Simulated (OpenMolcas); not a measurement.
# MCPF/def2-SVP (core potential) run of CH4OSn (SMILES [CH3][Sn][OH])

Aim: the energy difference between two shapes of CH4OSn at MCPF/def2-SVP (core potential), from 2 runs. 

The results are computed with OpenMolcas 26.06.

5 further runs of the same task are left out: 5 set aside as unsound or not needed.

## (1) Starting point

The species is CH4OSn (7 atoms), meant as a singlet with charge 0. SMILES: `[CH3][Sn][OH]`. Geometry: a GFN2-xTB relaxation, a rough one for these elements and not checked as a minimum. This is one conformer, not always the lowest.

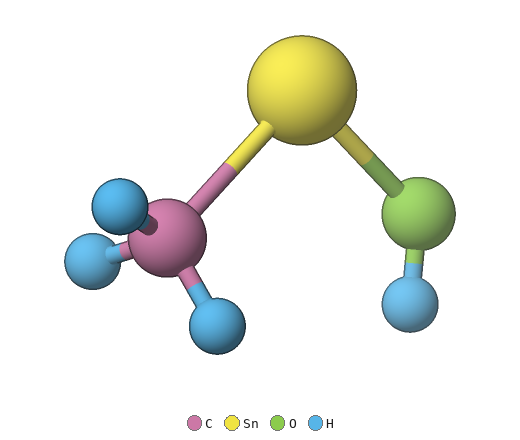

Viewed from a chosen angle; carbon pink, tin yellow, oxygen green, hydrogen blue.

## (2) A single-point energy at MCPF/def2-SVP (core potential)

File run.inp:

```
* CH4OSn MCPF

&GATEWAY
 Coord
 7
 bohr
 C     -1.60239327     0.95731636    -0.52279273
 Sn     2.39949864     0.26027198    -1.97385673
 O      3.56980603    -1.95650905     0.92424615
 H     -2.85475256    -0.56986581    -1.12982946
 H     -2.43521447     2.71925920    -1.19596987
 H     -1.65061908     0.99564000     1.53963546
 H      2.57367470    -2.40611269     2.35856718
 Basis
 def2-SVP
 Group
 NoSym

&SEWARD

&SCF
 PrOrbitals
 0

&MOTRA
 Frozen
 6

&GUGA
 Electrons
 28
 Spin
 1
 Inactive
 14
 Active
 0
 CIAll
 1

&CPF
 MCPF
```

Started as:

```sh
$ export MOLCAS_MEM=1860
$ pymolcas run.inp > run.log
```

Output:

```text
--- Start Module: gateway ---
[...]
--- Stop Module: gateway /rc=_RC_ALL_IS_WELL_ ---
[...]
      Basis functions           74
[...]
       Convergence after  12 Iterations
[...]
::    Total SCF energy                               -328.3164036243
[...]
      Total spin, S                                     0.0000000000
[...]
      *** WARNING: Default frozen orbitals is overwritten by user input.
      *** Default values:   2
[...]
--- Start Module: guga ---
[...]
--- Stop Module: guga /rc=_RC_ALL_IS_WELL_ ---
--- Start Module: cpf ---
[...]
      Active orbitals                            0       0
[...]
      Spin quantum number                      0.0
[...]
     FINAL MCPF ENERGY         -328.78394931
     FINAL CORRELATION ENERGY   -0.46754568  REFERENCE ENERGY    -328.31640362
[...]
      Total electronic charge=   40.000000
      Total            charge=    0.000000
[...]
      Dipole Moment (debye):
      Origin of the operator (angstrom)=    1.1187    0.0423   -0.7892
                   X= -1.2276E+00               Y=  4.7144E-01               Z=  2.6410E-02           Total=  1.3153E+00
      Quadrupole Moment (debye*angstrom):
[...]
--- Stop Module: cpf /rc=_RC_ALL_IS_WELL_ ---
[...]
```

Wall time 26 s (1 thread of Arm Neoverse V1, shared host); peak memory 0.43 GiB.

## (3) The distorted shape at the same level

File run.inp:

```
&GATEWAY
Coord
7
bohr
C     -1.66070077     1.02182972    -0.54823223
Sn     2.36902114     0.34427031    -2.05734672
O      3.53907909    -1.94166525     0.82704998
H     -2.79980122    -0.64569107    -1.06305220
H     -2.22689106     2.64951886    -1.19425022
H     -1.62213713     1.03481025     1.52628266
H      2.53986561    -2.33472450     2.33354720
Basis
def2-SVP
Group
NoSym
&SEWARD
&SCF
PrOrbitals
0
&MOTRA
Frozen
6
&GUGA
Electrons
28
Spin
1
Inactive
14
Active
0
CIAll
1
&CPF
MCPF
```

Started as:

```sh
$ export MOLCAS_MEM=1860
$ pymolcas run.inp > run.log
```

Output:

```text
--- Start Module: gateway ---
[...]
--- Stop Module: gateway /rc=_RC_ALL_IS_WELL_ ---
[...]
      Basis functions           74
[...]
       Convergence after  13 Iterations
[...]
::    Total SCF energy                               -328.3009717966
[...]
      Total spin, S                                     0.0000000000
[...]
      *** WARNING: Default frozen orbitals is overwritten by user input.
      *** Default values:   2
[...]
--- Start Module: guga ---
[...]
--- Stop Module: guga /rc=_RC_ALL_IS_WELL_ ---
--- Start Module: cpf ---
[...]
      Active orbitals                            0       0
[...]
      Spin quantum number                      0.0
[...]
     FINAL MCPF ENERGY         -328.76890683
     FINAL CORRELATION ENERGY   -0.46793503  REFERENCE ENERGY    -328.30097180
[...]
      Total electronic charge=   40.000000
      Total            charge=    0.000000
[...]
      Dipole Moment (debye):
      Origin of the operator (angstrom)=    1.1027    0.0808   -0.8304
                   X= -1.1892E+00               Y=  6.2017E-01               Z=  1.9608E-02           Total=  1.3414E+00
      Quadrupole Moment (debye*angstrom):
[...]
--- Stop Module: cpf /rc=_RC_ALL_IS_WELL_ ---
[...]
```

It took 27 s on 1 thread of Arm Neoverse V1, shared host; peak memory 0.43 GiB.

## (4) Results

Level: MCPF/def2-SVP (core potential), 6 core orbitals frozen.

| quantity | value |
| --- | --- |
| first shape: total energy | -328.78395 Eh |
| first shape: dipole moment (mean-field density) | 1.87 D |
| first shape: HOMO energy (Hartree–Fock orbitals) | -8.67 eV |
| first shape: LUMO energy (Hartree–Fock orbitals) | 0.61 eV |
| first shape: HOMO–LUMO gap (Hartree–Fock orbitals) | 9.28 eV |
| first shape: correlation energy (6 core orbitals frozen) | -467.5 mEh |
| distorted shape: total energy | -328.76891 Eh |
| distorted shape: dipole moment (mean-field density) | 1.96 D |
| distorted shape: HOMO energy (Hartree–Fock orbitals) | -8.54 eV |
| distorted shape: LUMO energy (Hartree–Fock orbitals) | 0.59 eV |
| distorted shape: HOMO–LUMO gap (Hartree–Fock orbitals) | 9.13 eV |
| distorted shape: correlation energy (6 core orbitals frozen) | -467.9 mEh |
| energy change with the atoms displaced | 0.409 eV |

What this shows: With the atoms displaced the energy rises by 0.41 eV (39.5 kJ/mol). The first shape isn't relaxed at this level, so the change isn't measured from a minimum. Mulliken charges (distorted shape) of the mean-field density run from -0.72 on O3 to +0.82 on Sn2.
